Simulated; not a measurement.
A series of calculations on CH$_{9}$BNP

**1. Relaxation**

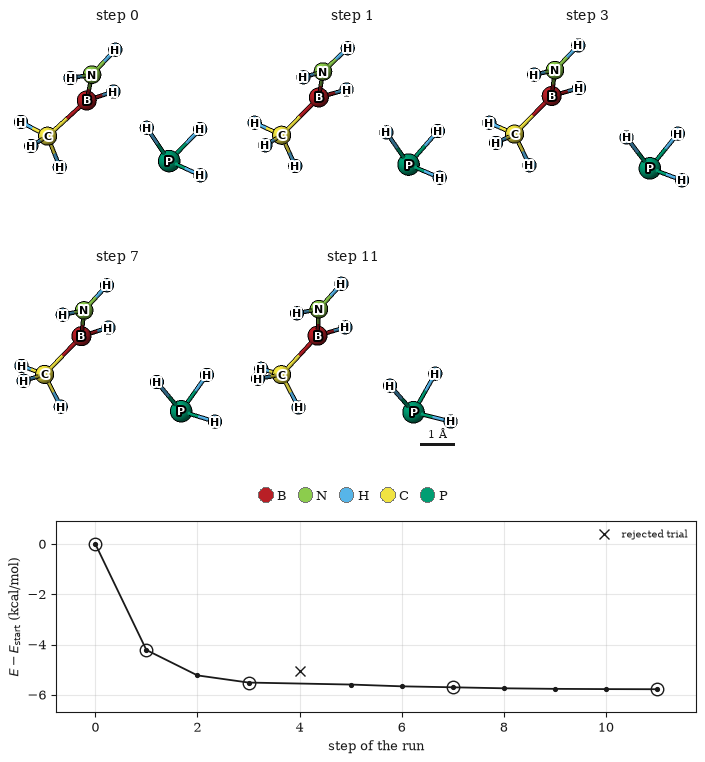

Frames of a relaxation of CH9BNP, marked on the history of the run. The picture is a ball-and-stick view, seen at a tilt.

The run was meant to prepare an end point of a later path (reaction) calculation, from a guessed geometry; whether the relaxed structure still is that end point isn't judged here.

Level of theory: RKS r2SCAN-D4/6-31G* in the program. Settings: no spin polarisation; force threshold 0.03 eV/Å; at most 50 steps.

### Describe the path.

The atom that moves furthest after the best rigid fit is an H atom (0.58 Å). Largest moves by element: H 0.58 Å, P 0.41 Å, N 0.31 Å, B 0.21 Å, C 0.08 Å. Near-neighbour distances that change, for instance: B–N 1.473 → 1.400 Å, B–H 1.201 → 1.206 Å, B–C 1.569 → 1.574 Å. Bond angles that change, for instance: H–P–H 96.1° → 93.4°. Over 10 accepted moves (11 points after the start) the energy falls by 5.78 kcal/mol. The largest force component goes from 2.2 to 0.028 eV/Å. The line search rejected the trial step at point 4 of the run, counted from 0. Cost: 17 s on 2 threads of Intel(R) Xeon(R) 6975P-C (Granite Rapids), on a shared host, peak memory 0.18 GiB. From step 0 to 1: an H atom moves most (0.20 Å), energy −4.22 kcal/mol. From step 1 to 3: an H atom moves most (0.23 Å), energy −1.30 kcal/mol. From step 3 to 7: an H atom moves most (0.13 Å), energy −0.19 kcal/mol. From step 7 to 11: an H atom moves most (0.20 Å), energy −0.08 kcal/mol.

Limits of the set-up: the start holds two separate molecules, 2.3 Å apart at their closest, whose relative position is a soft coordinate.

**2. Relaxation**

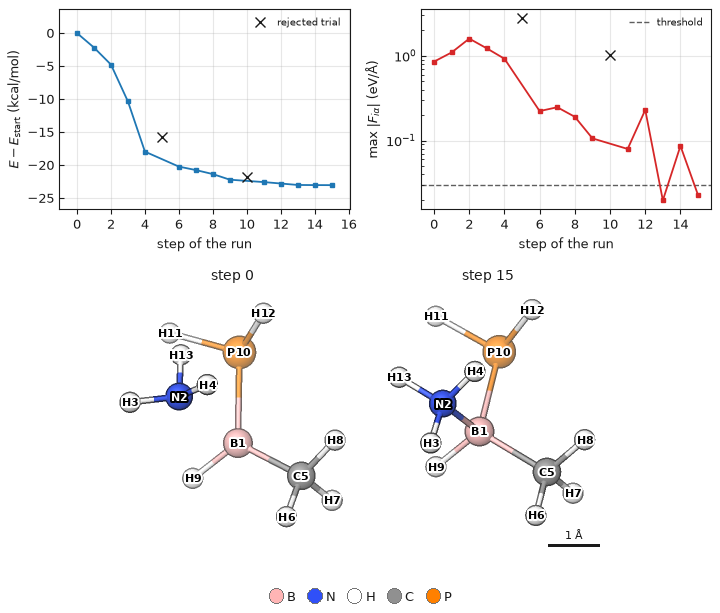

First and last geometry of a relaxation of CH9BNP, with the history of the run. Style: ball-and-stick. Shown from a free direction.

The run was meant to prepare an end point of a later path (reaction) calculation, from a guessed geometry; whether the relaxed structure still is that end point isn't judged here.

Level of theory: RKS r2SCAN-D4/6-31G*.

Input
```yaml
crystal:
  periodic: [false, false, false]
  atoms:
    - { symbol: B, position_ang: [-0.09259, 0.618572, -0.429248] }
    - { symbol: "N", position_ang: [-0.047988, -0.151984, 2.198085] }
    - { symbol: H, position_ang: [-0.744952, -0.69422, 2.701517] }
    - { symbol: H, position_ang: [0.819041, -0.198652, 2.7279] }
    - { symbol: C, position_ang: [1.364006, 0.132884, -0.749124] }
    - { symbol: H, position_ang: [1.473277, -0.950468, -0.610016] }
    - { symbol: H, position_ang: [1.54111, 0.32545, -1.822645] }
    - { symbol: H, position_ang: [2.163572, 0.645313, -0.198698] }
    - { symbol: H, position_ang: [-1.042909, -0.005577, -0.820277] }
    - { symbol: P, position_ang: [-0.472868, 2.413727, 0.102584] }
    - { symbol: H, position_ang: [-1.652318, 2.252848, 0.880836] }
    - { symbol: H, position_ang: [0.43127, 2.632535, 1.178648] }
    - { symbol: H, position_ang: [-0.35475, 0.837771, 2.206236] }
basis:
  gaussian: { orbitals: "6-31G*" }
hamiltonian:
  xc: r2scan
  dispersion: d4
relax:
  f_tol: 0.03
  max_steps: 50
output:
  orbitals: {}
```

Command:
```bash
dft run input.yaml --threads 2 --pin off --max-ram 3072MiB --backend cpu --events-out ev --progress --plain --runs-dir out
```

Read the history and describe the run.

Answer. It converged. The atom that moves furthest after the best rigid fit is H3 (1.21 Å). By element the largest moves are H 1.21 Å, B 0.57 Å, N 0.51 Å, C 0.29 Å, P 0.09 Å. Some distances before and after: B1–N2 2.738 → 1.660 Å, B1–P10 1.911 → 1.981 Å, B1–C5 1.568 → 1.610 Å, N2–H13 1.036 → 1.022 Å. New bonds form, among them: B1–N2 (2.74 → 1.66 Å). Among the angles between lasting bonds that change: C5–B1–P10 122.2° → 113.1°, C5–B1–H9 120.5° → 114.8°, H9–B1–P10 114.9° → 109.7°. Over 13 accepted moves (15 points after the start) the energy falls by 23.0 kcal/mol. Largest force component: 0.85 eV/Å at the start, 0.023 eV/Å at the end. The line search rejected the trial steps at points 5, 10 of the run, counted from 0. The forces were under the threshold at step 13 (counted from 0), but the run went on from there.

```
step  E − E(0), kcal/mol  largest force component, eV/Å      note
   0                0.00                         0.8536          
   1               -2.20                         1.0954          
   2               -4.78                         1.5939          
   3              -10.37                         1.2224          
   4              -17.96                         0.9224          
   5              -15.78                         2.8008  rejected
   6              -20.23                         0.2225          
   7              -20.75                         0.2471          
   8              -21.36                         0.1904          
   9              -22.21                         0.1060          
  10              -21.88                         1.0215  rejected
  11              -22.58                         0.0796          
  12              -22.79                         0.2298          
  13              -23.01                         0.0197          
  14              -23.03                         0.0864          
  15              -23.04                         0.0227
```

Limits of the set-up: the start holds two separate molecules, 2.2 Å apart at their closest, whose relative position is a soft coordinate.

**3. Path**

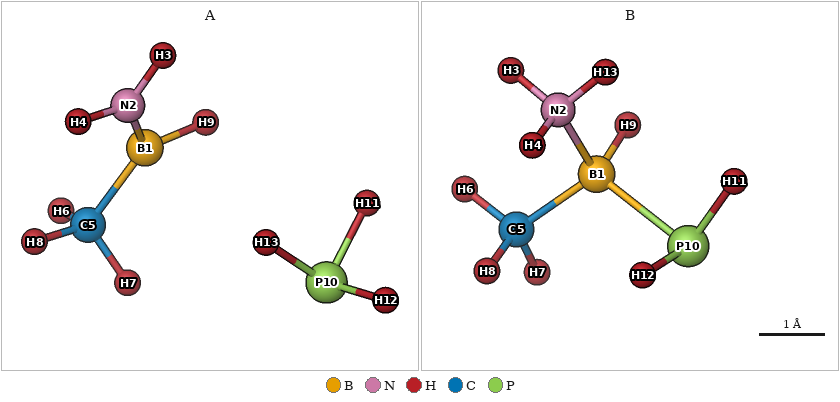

The two relaxed end points of a path for CH9BNP, made up at the start of CH6BN and PH3. A ball-and-stick model, seen at a tilt.

These are results of RKS r2SCAN-D4/6-31G*, not measurements.

Settings: 7 movable images; climbing image; force threshold 0.05 eV/Å; iteration limit 60.

Start:
```xyz
13

B     0.1525   -0.4469    0.2257
N     0.2189   -0.8364    1.5690
H    -0.5964   -0.9929    2.1454
H     1.0925   -1.0033    2.0526
C     1.4491   -0.2263   -0.6388
H     1.4358   -0.8745   -1.5260
H     1.4799    0.8007   -1.0280
H     2.3887   -0.4114   -0.1014
H    -0.9489   -0.2848   -0.2385
P    -0.5529    3.1433    0.7226
H    -1.8440    2.5507    0.8031
H    -0.8781    4.1616    1.6647
H    -0.0132    2.2784    1.7153
```

End:
```xyz
13

B    -0.1209    0.5267    0.1245
N    -0.0971   -0.0771    1.6710
H     0.0379   -1.0927    1.6756
H     0.6678    0.3418    2.2062
C     1.2917    0.1333   -0.5396
H     1.4625   -0.9556   -0.5711
H     1.3316    0.4788   -1.5804
H     2.1606    0.5832   -0.0311
H    -1.0890   -0.0054   -0.3837
P    -0.4113    2.4831    0.2296
H    -1.4741    2.5161    1.1911
H     0.5910    2.7955    1.2087
H    -0.9669    0.1304    2.1650
```

### What barrier does the band find between them, and by what path?

The highest point, image 5, lies 1.71 eV above the start and 1.61 eV above the end; the end is at +0.09 eV relative to the start. Image 1 lies below both ends, at −0.01 eV, which points to an intermediate minimum that so few images don't resolve. Breaking: P10–H13 (1.42 → 1.73 at the top → 3.10 Å). Forming: B1–P10 (3.69 → 2.30 at the top → 1.98 Å), N2–H13 (3.13 → 1.39 at the top → 1.02 Å). The band converged in 24 iterations. The largest component of the band force went from 19 to 0.029 eV/Å. The climbing image converged on the top of the path. Its vibrational analysis gives one imaginary mode (1274i cm⁻¹), as a transition state must have.

Energies of the converged images:

```json
{"image": "0", "path (Å)": "0.00", "E (eV)": "0.000"}
{"image": "1", "path (Å)": "1.22", "E (eV)": "-0.006"}
{"image": "2", "path (Å)": "2.44", "E (eV)": "0.006"}
{"image": "3", "path (Å)": "3.67", "E (eV)": "0.011"}
{"image": "4", "path (Å)": "4.89", "E (eV)": "0.203"}
{"image": "5", "path (Å)": "6.11", "E (eV)": "1.706"}
{"image": "6", "path (Å)": "6.97", "E (eV)": "0.350"}
{"image": "7", "path (Å)": "7.82", "E (eV)": "0.152"}
{"image": "8", "path (Å)": "8.68", "E (eV)": "0.094"}
```

The geometry at the top of the path:

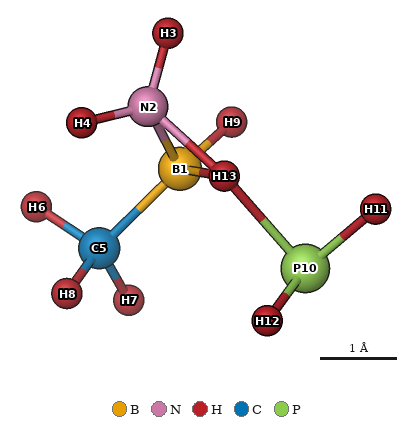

Limits of the set-up: the start holds two separate molecules, 3.1 Å apart at their closest, whose relative position is a soft coordinate.

Cost: 3.7 min on 2 threads of Intel(R) Xeon(R) 6975P-C (Granite Rapids), with other jobs on the host, peak memory 0.16 GiB.
